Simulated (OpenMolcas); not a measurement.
# triplet AlH at 6 levels

Aim: a comparison of 6 runs (UHF/pcseg-0, U-r2SCAN/pcseg-0, UB3LYP/pcseg-0, UM06-2X/pcseg-0, USVWN5/pcseg-0, ROCCSD(T)/pcseg-0) of triplet AlH. 

Program for the calculation: OpenMolcas 26.06.

### 1 Starting point

AlH: 2 atoms, total charge 0, spin state triplet. SMILES of the parent species: `[AlH]`. The shape comes from GFN2-xTB, which is rough for such elements, and wasn't checked as a minimum. That shape belongs to the parent species and isn't relaxed for this state.

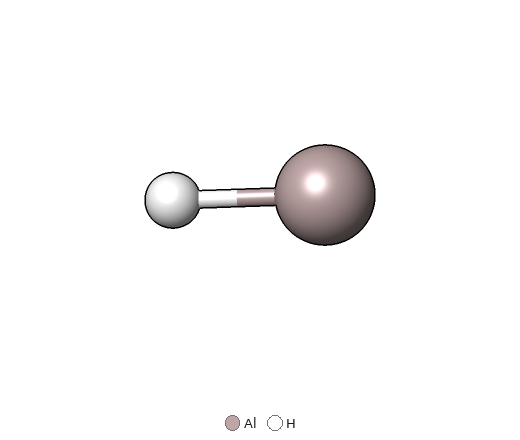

The structure, seen from a chosen angle (aluminium light grey, hydrogen white).

### 2 The energy at UHF/pcseg-0 (run 1)

The input, input.xyz:

```xyz
2

Al     0.000000     0.000000     0.000000
H      0.000000     0.000000     1.613470
```

The input, calc.input:

```
&gateway
  baslib=$CurrDir
  coord=input.xyz
  basis=pcseg-0
  group=NoSym

&seward

&scf
  uhf
  spin=3
  thresholds=1e-10 1e-07 1e-07 1e-05
  prorbitals=1 1
```

The basis set pcseg-0 is read from a file made from the Basis Set Exchange's data (not shown).

Launch:

```sh
export MOLCAS_MEM=1860
pymolcas calc.input > calc.log
```

Log:

```text
--- Start Module: gateway ---
[...]
--- Stop Module: gateway /rc=_RC_ALL_IS_WELL_ ---
--- Start Module: seward ---
[...]
      Basis functions           15
--- Stop Module: seward /rc=_RC_ALL_IS_WELL_ ---
--- Start Module: scf ---
[...]
       Convergence after  22 Iterations
[...]
::    Total SCF energy                               -242.1015728682
[...]
      Total spin, S                                     1.0011686139
[...]
      Total electronic charge=   14.000000
      Total            charge=   -0.000000
[...]
      Dipole Moment (debye):
      Origin of the operator (angstrom)=    0.0000    0.0000    0.0581
                   X=  2.4857E-16               Y=  1.0365E-15               Z= -1.2758E+00           Total=  1.2758E+00
      Quadrupole Moment (debye*angstrom):
[...]
--- Stop Module: scf /rc=_RC_ALL_IS_WELL_ ---
[...]
```

Wall time 2 s (1 thread of Arm Neoverse V1, shared host); peak memory 0.37 GiB.

### 3 The energy at U-r2SCAN/pcseg-0 (run 2)

input.xyz is that of step 2.

The input, calc.input:

```
* AlH Kohn-Sham DFT
>>> EXPORT MOLCAS_PRINT=2

&GATEWAY
 BASLIB = $CurrDir
 COORD = input.xyz
 BASIS = pcseg-0
 GROUP = NoSym

&SEWARD
 GRIDINPUT
 Grid=UltraFine
 End of Grid

&SCF
 UHF
 SPIN = 3
 KSDFT = 2
 1.0 MGGA_X_R2SCAN
 1.0 MGGA_C_R2SCAN
 THRESHOLDS = 1e-10 1e-07 1e-07 1e-05
 PRORBITALS = 1 1
```

The basis set pcseg-0 is read from a file made from the Basis Set Exchange's data (not shown).

Launch:

```sh
export MOLCAS_MEM=1860
pymolcas calc.input > calc.log
```

Log:

```text
--- Start Module: gateway ---
[...]
--- Stop Module: gateway /rc=_RC_ALL_IS_WELL_ ---
--- Start Module: seward ---
[...]
      Basis functions           15
--- Stop Module: seward /rc=_RC_ALL_IS_WELL_ ---
--- Start Module: scf ---
[...]
       Convergence after  60 Iterations
[...]
::    Total KS-DFT energy                            -242.5974695862
[...]
      Total spin, S                                     1.0005777906
[...]
      Total electronic charge=   14.000000
      Total            charge=   -0.000000
[...]
      Dipole Moment (debye):
      Origin of the operator (angstrom)=    0.0000    0.0000    0.0581
                   X=  1.7029E-14               Y=  7.0899E-14               Z= -8.7193E-01           Total=  8.7193E-01
      Quadrupole Moment (debye*angstrom):
[...]
--- Stop Module: scf /rc=_RC_ALL_IS_WELL_ ---
[...]
```

It took 16 s on 1 thread of Arm Neoverse V1, shared host; peak memory 0.37 GiB.

Runs 3 to 4 aren't shown in full; the table further down has their settings and results.

### 4 A single-point energy at USVWN5/pcseg-0 (run 5)

input.xyz is that of step 3.

The input, calc.inp:

```
>>> EXPORT MOLCAS_PRINT=2
&GATEWAY
BasLib
$CurrDir
Coord
input.xyz
Basis
pcseg-0
Group
NoSym
&SEWARD
GridInput
Grid=UltraFine
End of Grid
&SCF
UHF
Spin
3
KSDFT
SVWN5
Thresholds
1e-10 1e-07 1e-07 1e-05
PrOrbitals
1 1
```

The basis set pcseg-0 is read from a file made from the Basis Set Exchange's data (not shown).

Launch:

```sh
export MOLCAS_MEM=1860
pymolcas calc.inp > calc.log
```

Log:

```text
--- Start Module: gateway ---
[...]
--- Stop Module: gateway /rc=_RC_ALL_IS_WELL_ ---
--- Start Module: seward ---
[...]
      Basis functions           15
--- Stop Module: seward /rc=_RC_ALL_IS_WELL_ ---
--- Start Module: scf ---
[...]
       Convergence after  33 Iterations
[...]
::    Total KS-DFT energy                            -241.5696275015
[...]
      Total spin, S                                     1.0001590570
[...]
      Total electronic charge=   14.000000
      Total            charge=   -0.000000
[...]
      Dipole Moment (debye):
      Origin of the operator (angstrom)=    0.0000    0.0000    0.0581
                   X=  1.3576E-15               Y= -7.8744E-16               Z= -5.9962E-01           Total=  5.9962E-01
      Quadrupole Moment (debye*angstrom):
[...]
--- Stop Module: scf /rc=_RC_ALL_IS_WELL_ ---
[...]
```

Wall time 6 s (1 thread of Arm Neoverse V1, shared host); peak memory 0.37 GiB.

### 5 A single-point energy at ROCCSD(T)/pcseg-0 (run 6)

input.xyz is that of step 4.

The input, calc.input:

```
* AlH CCSD(T)
>>> EXPORT MOLCAS_PRINT=2
&GATEWAY
BasLib=$CurrDir
Coord=input.xyz
Basis=pcseg-0
Group=NoSym
&SEWARD
&SCF
UHF
Spin=3
Thresholds=1e-10 1e-07 1e-07 1e-05
PrOrbitals=1 1
&RASSCF
FileOrb=$Project.UnaOrb
Spin=3
Nactel=2 0 0
Inactive=6
Ras2=2
OutOrbitals=Canonical
OrbListing=Nothing
&MOTRA
JobIph
Frozen=5
&CCSDT
CCT
Triples=3
Iterations=80
Accuracy=1e-08
Extrapolation=5 4
```

The basis set pcseg-0 is read from a file made from the Basis Set Exchange's data (not shown).

Launch:

```sh
export MOLCAS_MEM=1860
pymolcas calc.input > calc.log
```

Log:

```text
--- Start Module: gateway ---
[...]
--- Stop Module: gateway /rc=_RC_ALL_IS_WELL_ ---
[...]
      Basis functions           15
[...]
       Convergence after  22 Iterations
[...]
::    Total SCF energy                               -242.1015728682
[...]
      Total spin, S                                     1.0011686139
[...]
      Number of active orbitals                  2
[...]
      Spin quantum number                      1.0
[...]
      Active orbitals                            2
[...]
      Number of CSFs                             1
[...]
      Number of root(s) required                 1
[...]
      Convergence after  8 iterations
[...]
      printout of CI-coefficients larger than  0.05 for root  1
      energy=    -242.100958
      conf/sym  11     Coeff  Weight
             1  uu   1.00000 1.00000
      Natural orbitals and occupation numbers for root  1
      sym 1:   1.000000   1.000000
      ************************************************************************************************************************
      *                                                    Final results                                                     *
[...]
::    RASSCF root number  1 Total energy:   -242.10095800
[...]
      Total electronic charge=   14.000000
      Total            charge=   -0.000000
[...]
      Dipole Moment (debye):
      Origin of the operator (angstrom)=    0.0000    0.0000    0.0581
                   X=  3.5236E-16               Y=  1.4641E-15               Z= -1.2981E+00           Total=  1.2981E+00
      Quadrupole Moment (debye*angstrom):
[...]
--- Start Module: motra ---
[...]
      *** WARNING: Default frozen orbitals is overwritten by user input.
      *** Default values:   2
[...]
--- Stop Module: motra /rc=_RC_ALL_IS_WELL_ ---
--- Start Module: ccsdt ---
[...]
      Convergence after                    15  Iterations
      Total energy (diff) :    -242.12908582       0.00000000
[...]
 METHOD                       : CCSD+T(CCSD)+<T3(1)WT1>+<T3(1)UT2> = CCSD(T)
[...]
       CCSD     =      -242.1290858209725
[...]
--- Stop Module: ccsdt /rc=_RC_ALL_IS_WELL_ ---
[...]
```

Run time: 2.7 s. Hardware: 1 thread of Arm Neoverse V1, shared host; peak memory 0.37 GiB.

### 6 The series

```tsv
run	level	integration grid	frozen core orbitals	energy (Eh)	dipole moment (D)	HOMO energy (eV)	⟨S²⟩	wall time
1	UHF/pcseg-0	–	–	-242.101573	1.28	-6.40	2.004	2 s
2	U-r2SCAN/pcseg-0	UltraFine	–	-242.597470	0.87	-3.66	2.002	16 s
3	UB3LYP/pcseg-0	UltraFine	–	-242.650019	0.81	-3.92	2.002	6.3 s
4	UM06-2X/pcseg-0	UltraFine	–	-242.597250	0.89	-4.73	2.002	19 s
5	USVWN5/pcseg-0	UltraFine	–	-241.569628	0.60	-3.33	2.000	6 s
6	ROCCSD(T)/pcseg-0	–	5	-242.129411	–	–	–	2.7 s
```

### 7 Results

| quantity | value |
| --- | --- |
| run 6: total energy | -242.12941 Eh |
| run 6: (T) correction | -0.33 mEh |

What this shows: Over runs 1, 2, 3, 4, 5 the dipole moment (its size) runs from 0.60 D (USVWN5/pcseg-0) to 1.28 D (UHF/pcseg-0). Totals of different functionals can't be ranked against each other. All runs together took 52 s, the longest 19 s.
